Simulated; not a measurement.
**Nudged elastic band, with input and output: CH8BNO (part 1 of 2)**

The run: nudged elastic band of CH8BNO. Method and program: RKS B3LYP-D4/6-31G*.

It belongs to a series of runs on one base structure; here: band between the two ends.

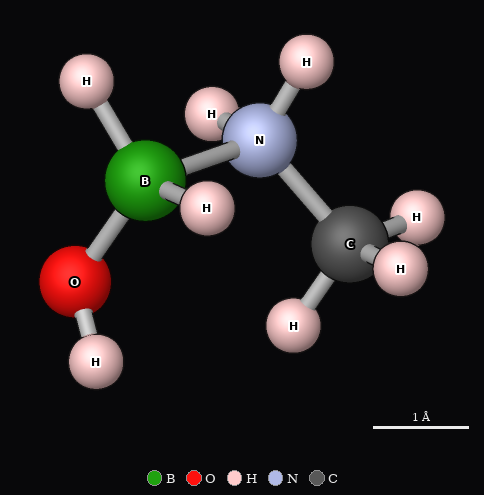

*The starting structure (ball-and-stick view, seen at a tilt).*

Bond lengths as drawn: B–H 1.22 Å, B–N 1.71 Å, B–O 1.44 Å, C–H 1.09 Å, C–N 1.48 Å, H–N 1.02 Å and H–O 0.96 Å.

### Key numbers

| quantity | value |
| --- | --- |
| outcome | converged |
| highest image above the start | 1.142 eV |
| highest image above the end | 0.577 eV |
| hardware | 1 thread of Arm Neoverse V1, 24 GiB of memory available, shared host |
| wall time | 10 min |
| peak memory | 0.15 GiB |

### Notes

Whether the highest image is a saddle point, and of what order, was not checked.

### Input file
```yaml
crystal:
  periodic: [false, false, false]
  atoms:
    - { symbol: B, position_ang: [0.254015, 0.18293, 0.347458] }
    - { symbol: O, position_ang: [-0.972133, -0.211211, 0.986576] }
    - { symbol: H, position_ang: [-1.661501, -0.347385, 0.325801] }
    - { symbol: H, position_ang: [1.253889, -0.261044, 0.880469] }
    - { symbol: H, position_ang: [0.270643, 0.157091, -0.872362] }
    - { symbol: "N", position_ang: [0.410893, 1.848035, 0.686789] }
    - { symbol: H, position_ang: [1.321008, 2.166984, 0.351983] }
    - { symbol: C, position_ang: [-0.680842, 2.684143, 0.141185] }
    - { symbol: H, position_ang: [-1.620315, 2.269783, 0.510469] }
    - { symbol: H, position_ang: [-0.589588, 3.73339, 0.440281] }
    - { symbol: H, position_ang: [-0.659581, 2.604411, -0.947835] }
    - { symbol: H, position_ang: [0.425514, 1.920374, 1.705287] }
basis:
  gaussian: { orbitals: "6-31G*" }
hamiltonian:
  xc: b3lyp
  dispersion: d4
neb:
  order_check: false
  images: 9
  f_tol: 0.03
  max_iterations: 46
  final_atoms:
    - { symbol: B, position_ang: [1.05752903, 0.55589138, -0.42183255] }
    - { symbol: O, position_ang: [-1.45205292, 0.72272961, 2.3573757] }
    - { symbol: H, position_ang: [-2.19542917, 0.19696958, 2.02688718] }
    - { symbol: H, position_ang: [1.98833022, -0.0273834, 0.05158716] }
    - { symbol: H, position_ang: [0.53078879, 0.20744481, -1.43900422] }
    - { symbol: "N", position_ang: [0.55282582, 1.66832509, 0.24928601] }
    - { symbol: H, position_ang: [1.015789, 1.98886183, 1.09392668] }
    - { symbol: C, position_ang: [-0.53615224, 2.54513562, -0.17603991] }
    - { symbol: H, position_ang: [-0.96612528, 2.14840591, -1.09860536] }
    - { symbol: H, position_ang: [-1.31306277, 2.58669658, 0.59443615] }
    - { symbol: H, position_ang: [-0.17301216, 3.56102216, -0.37162815] }
    - { symbol: H, position_ang: [-0.7574263, 0.59340184, 1.68971232] }
  initial_path:
    images:
      - { positions_ang: [[0.254015, 0.18293, 0.347458], [-0.972133, -0.211211, 0.986576], [-1.661501, -0.347385, 0.325801], [1.253889, -0.261044, 0.880469], [0.270643, 0.157091, -0.872362], [0.410893, 1.848035, 0.686789], [1.321008, 2.166984, 0.351983], [-0.680842, 2.684143, 0.141185], [-1.620315, 2.269783, 0.510469], [-0.589588, 3.73339, 0.440281], [-0.659581, 2.604411, -0.947835], [0.425514, 1.920374, 1.705287]] }
      - { positions_ang: [[0.23241003, 0.15409246, 0.27028785], [-0.80994213, -0.18436861, 1.12740598], [-1.54864039, -0.36267038, 0.6295114], [1.25564492, -0.18324801, 0.61643982], [0.06391433, 0.13123392, -0.85913533], [0.33300444, 1.82887585, 0.67901051], [1.10235994, 2.11939804, 0.6160885], [-0.61738942, 2.72100582, 0.06743644], [-1.3825024, 2.31795133, 0.15313517], [-0.74155885, 3.64003087, 0.37049678], [-0.44787977, 2.81800274, -0.79027356], [0.3125813, 1.74719697, 1.67569744]] }
      - { positions_ang: [[0.21080506, 0.12525492, 0.19311769], [-0.64775125, -0.15752621, 1.26823595], [-1.43577978, -0.37795575, 0.9332218], [1.25740084, -0.10545202, 0.35241064], [-0.14281434, 0.10537683, -0.84590866], [0.25511587, 1.8097167, 0.67123202], [0.88371188, 2.07181208, 0.880194], [-0.55393684, 2.75786864, -0.00631212], [-1.14468979, 2.36611965, -0.20419865], [-0.8935297, 3.54667174, 0.30071257], [-0.23617854, 3.03159448, -0.63271211], [0.1996486, 1.57401994, 1.64610787]] }
      - { positions_ang: [[0.18920008, 0.09641738, 0.11594754], [-0.48556038, -0.13068382, 1.40906593], [-1.32291917, -0.39324113, 1.2369322], [1.25915676, -0.02765603, 0.08838147], [-0.34954301, 0.07951975, -0.83268198], [0.17722731, 1.79055755, 0.66345353], [0.66506383, 2.02422611, 1.1442995], [-0.49048427, 2.79473146, -0.08006068], [-0.90687719, 2.41428798, -0.56153248], [-1.04550056, 3.45331262, 0.23092835], [-0.02447732, 3.24518622, -0.47515067], [0.0867159, 1.40084291, 1.61651831]] }
      - { positions_ang: [[0.16759511, 0.06757985, 0.03877738], [-0.3233695, -0.10384143, 1.5498959], [-1.21005856, -0.4085265, 1.54064259], [1.26091269, 0.05013997, -0.17564771], [-0.55627168, 0.05366267, -0.81945531], [0.09933875, 1.7713984, 0.65567503], [0.44641577, 1.97664015, 1.408405], [-0.42703169, 2.83159428, -0.15380924], [-0.66906458, 2.4624563, -0.9188663], [-1.19747141, 3.35995349, 0.16114413], [0.18722391, 3.45877795, -0.31758923], [-0.0262168, 1.22766588, 1.58692875]] }
      - { positions_ang: [[0.14599014, 0.03874231, -0.03839277], [-0.16117863, -0.07699903, 1.69072588], [-1.09719795, -0.42381188, 1.84435299], [1.26266861, 0.12793596, -0.43967689], [-0.76300035, 0.02780559, -0.80622864], [0.02145018, 1.75223925, 0.64789654], [0.22776771, 1.92905419, 1.6725105], [-0.36357911, 2.8684571, -0.2275578], [-0.43125198, 2.51062463, -1.27620013], [-1.34944226, 3.26659436, 0.09135992], [0.39892514, 3.67236969, -0.16002778], [-0.1391495, 1.05448885, 1.55733918]] }
      - { positions_ang: [[0.32829792, 0.14217212, -0.11508073], [-0.41935349, 0.0829467, 1.82405584], [-1.3168442, -0.29965559, 1.88085983], [1.40780093, 0.09687208, -0.34142408], [-0.50424252, 0.06373343, -0.93278376], [0.12772531, 1.73545642, 0.56817444], [0.38537197, 1.94101572, 1.55679374], [-0.39809374, 2.8037928, -0.21725422], [-0.53822664, 2.43818089, -1.24068117], [-1.34216636, 3.1306148, 0.19197516], [0.28453768, 3.65010019, -0.20234786], [-0.26280486, 0.96227145, 1.58381381]] }
      - { positions_ang: [[0.5106057, 0.24560194, -0.19176868], [-0.67752835, 0.24289242, 1.95738581], [-1.53649044, -0.1754993, 1.91736667], [1.55293325, 0.06580821, -0.24317127], [-0.24548469, 0.09966127, -1.05933887], [0.23400043, 1.71867358, 0.48845233], [0.54297623, 1.95297724, 1.44107697], [-0.43260836, 2.73912851, -0.20695064], [-0.6452013, 2.36573714, -1.20516222], [-1.33489047, 2.99463525, 0.29259041], [0.17015022, 3.62783068, -0.24466793], [-0.38646022, 0.87005404, 1.61028844]] }
      - { positions_ang: [[0.69291347, 0.34903175, -0.26845664], [-0.9357032, 0.40283815, 2.09071577], [-1.75613669, -0.051343, 1.95387351], [1.69806557, 0.03474434, -0.14491846], [0.01327313, 0.13558912, -1.18589399], [0.34027556, 1.70189075, 0.40873022], [0.70058048, 1.96493877, 1.32536021], [-0.46712299, 2.67446421, -0.19664707], [-0.75217596, 2.2932934, -1.16964327], [-1.32761457, 2.85865569, 0.39320566], [0.05576276, 3.60556117, -0.28698801], [-0.51011558, 0.77783664, 1.63676307]] }
      - { positions_ang: [[0.87522125, 0.45246157, -0.3451446], [-1.19387806, 0.56278388, 2.22404573], [-1.97578293, 0.07281329, 1.99038035], [1.8431979, 0.00368047, -0.04666565], [0.27203096, 0.17151696, -1.3124491], [0.44655069, 1.68510792, 0.32900812], [0.85818474, 1.9769003, 1.20964344], [-0.50163762, 2.60979992, -0.18634349], [-0.85915062, 2.22084966, -1.13412431], [-1.32033867, 2.72267614, 0.4938209], [-0.0586247, 3.58329166, -0.32930808], [-0.63377094, 0.68561924, 1.66323769]] }
      - { positions_ang: [[1.05752903, 0.55589138, -0.42183255], [-1.45205292, 0.72272961, 2.3573757], [-2.19542917, 0.19696958, 2.02688718], [1.98833022, -0.0273834, 0.05158716], [0.53078879, 0.20744481, -1.43900422], [0.55282582, 1.66832509, 0.24928601], [1.015789, 1.98886183, 1.09392668], [-0.53615224, 2.54513562, -0.17603991], [-0.96612528, 2.14840591, -1.09860536], [-1.31306277, 2.58669658, 0.59443615], [-0.17301216, 3.56102216, -0.37162815], [-0.7574263, 0.59340184, 1.68971232]] }
```

Run as:
```bash
dft run input.yaml --threads 1 --pin off --max-ram 2048MiB --backend cpu --events-out ev --progress --plain --runs-dir out
```

### What the program printed
```
Engine: dft, aarch64-unknown-linux-gnu
Functional definition: B3LYP
  parameter a0 = 0.2
  parameter ax = 0.72
  parameter ac = 0.81
  exchange = (1 - a0 - ax)*slater_x + ax*b88_x + a0*exact_x
  correlation = (1 - ac)*vwn_rpa_c + ac*lyp_c
903 factors; integrals over basis functions are off by at most 3.9e-4 eV
mean field evaluation 1: about -5374.6716 eV, gradient 6.1e1 eV
mean field evaluation 2: about -5367.2809 eV, gradient 8.7e1 eV
mean field evaluation 4: about -5381.9135 eV, gradient 3.7e0 eV
mean field evaluation 8: about -5381.9527 eV, gradient 3.7e-2 eV
mean field -5381.95273898 eV, -197.7831151391 hartree, gradient 6.6e-5 eV, S^2 0.000000; 0 other end points of the search recorded, 0 dependent functions left out
the calculation of the forces begins
reference -5381.95294437 eV, -197.7831226867 hartree; 17, 17 occupied and 59, 59 virtual orbitals, 903 factors
896 factors; integrals over basis functions are off by at most 3.9e-4 eV
mean field evaluation 16: about -5364.4616 eV, gradient 9.3e1 eV
mean field -5381.42733754 eV, -197.7638069920 hartree, gradient 2.7e-5 eV, S^2 0.000000; 0 other end points of the search recorded, 0 dependent functions left out
[... from here on the field's lines of each further geometry are left out, up to the last ...]
NEB iter   1: max|band force component| = 3.518e1 eV/Å  barrier→ = 17.2082 eV  barrier← = 16.6436 eV  Δτ_max = 0.2000 Å  (267 SCF iters)
NEB iter   2: max|band force component| = 1.298e1 eV/Å  barrier→ = 6.1919 eV  barrier← = 5.6273 eV  Δτ_max = 0.1995 Å  (260 SCF iters)
NEB iter   3: max|band force component| = 6.597e0 eV/Å  barrier→ = 2.3464 eV  barrier← = 1.7818 eV  Δτ_max = 0.2000 Å  (241 SCF iters)
NEB iter   4: max|band force component| = 1.970e0 eV/Å  barrier→ = 1.4472 eV  barrier← = 0.8826 eV  Δτ_max = 0.1985 Å  (240 SCF iters)
NEB iter   5: max|band force component| = 1.169e0 eV/Å  barrier→ = 1.2672 eV  barrier← = 0.7026 eV  Δτ_max = 0.1968 Å  (237 SCF iters)
NEB iter   6: max|band force component| = 8.801e-1 eV/Å  barrier→ = 1.2569 eV  barrier← = 0.6924 eV  Δτ_max = 0.1995 Å  (227 SCF iters)
NEB iter   7: max|band force component| = 1.580e0 eV/Å  barrier→ = 1.4313 eV  barrier← = 0.8667 eV  Δτ_max = 0.1016 Å  (233 SCF iters)
NEB iter   8: max|band force component| = 6.523e-1 eV/Å  barrier→ = 1.3053 eV  barrier← = 0.7408 eV  Δτ_max = 0.1991 Å  (226 SCF iters)
NEB iter   9: max|band force component| = 5.985e-1 eV/Å  barrier→ = 1.1701 eV  barrier← = 0.6055 eV  Δτ_max = 0.1991 Å  (226 SCF iters)
NEB iter  10: max|band force component| = 3.034e0 eV/Å  barrier→ = 1.1515 eV  barrier← = 0.5869 eV  Δτ_max = 0.1018 Å  (228 SCF iters)
NEB iter  11: max|band force component| = 5.777e-1 eV/Å  barrier→ = 0.9476 eV  barrier← = 0.3830 eV  Δτ_max = 0.2000 Å  (224 SCF iters)
NEB iter  12: max|band force component| = 2.217e0 eV/Å  barrier→ = 1.2469 eV  barrier← = 0.6823 eV  Δτ_max = 0.1003 Å  (237 SCF iters)
NEB iter  13: max|band force component| = 8.653e-1 eV/Å  barrier→ = 1.0738 eV  barrier← = 0.5092 eV  CI = image 4  Δτ_max = 0.1146 Å  (234 SCF iters)
NEB iter  14: max|band force component| = 1.170e0 eV/Å  barrier→ = 1.2481 eV  barrier← = 0.6835 eV  CI = image 4  Δτ_max = 0.0576 Å  (234 SCF iters)
NEB iter  15: max|band force component| = 8.412e-1 eV/Å  barrier→ = 1.2039 eV  barrier← = 0.6393 eV  CI = image 4  Δτ_max = 0.0586 Å  (213 SCF iters)
NEB iter  16: max|band force component| = 3.411e-1 eV/Å  barrier→ = 1.1741 eV  barrier← = 0.6095 eV  CI = image 4  Δτ_max = 0.1152 Å  (210 SCF iters)
NEB iter  17: max|band force component| = 1.773e-1 eV/Å  barrier→ = 1.1497 eV  barrier← = 0.5851 eV  CI = image 4  Δτ_max = 0.0780 Å  (205 SCF iters)
NEB iter  18: max|band force component| = 1.228e-1 eV/Å  barrier→ = 1.1441 eV  barrier← = 0.5795 eV  CI = image 4  Δτ_max = 0.0348 Å  (212 SCF iters)
NEB iter  19: max|band force component| = 8.255e-2 eV/Å  barrier→ = 1.1426 eV  barrier← = 0.5780 eV  CI = image 4  Δτ_max = 0.0246 Å  (213 SCF iters)
NEB iter  20: max|band force component| = 3.396e-2 eV/Å  barrier→ = 1.1420 eV  barrier← = 0.5774 eV  CI = image 4  Δτ_max = 0.0132 Å  (213 SCF iters)
NEB iter  21: max|band force component| = 3.256e-2 eV/Å  barrier→ = 1.1418 eV  barrier← = 0.5772 eV  CI = image 4  Δτ_max = 0.0369 Å  (196 SCF iters)
NEB iter  22: max|band force component| = 3.521e-2 eV/Å  barrier→ = 1.1417 eV  barrier← = 0.5771 eV  CI = image 4  Δτ_max = 0.0184 Å  (191 SCF iters)
the calculation of the forces begins
reference -5381.41706168 eV, -197.7634293612 hartree; 17, 17 occupied and 59, 59 virtual orbitals, 900 factors
903 factors; integrals over basis functions are off by at most 4.8e-4 eV
mean field evaluation 1472: about -5380.8034 eV, gradient 4.9e-1 eV
mean field -5380.81750492 eV, -197.7413960569 hartree, gradient 1.3e-5 eV, S^2 0.000000; 1 other end points of the search recorded, 0 dependent functions left out
the calculation of the forces begins
reference -5380.81770873 eV, -197.7414035465 hartree; 17, 17 occupied and 59, 59 virtual orbitals, 903 factors
NEB iter  23: max|band force component| = 7.822e-3 eV/Å  barrier→ = 1.1417 eV  barrier← = 0.5771 eV  CI = image 4  Δτ_max = 0.0000 Å  (409 SCF iters)
```
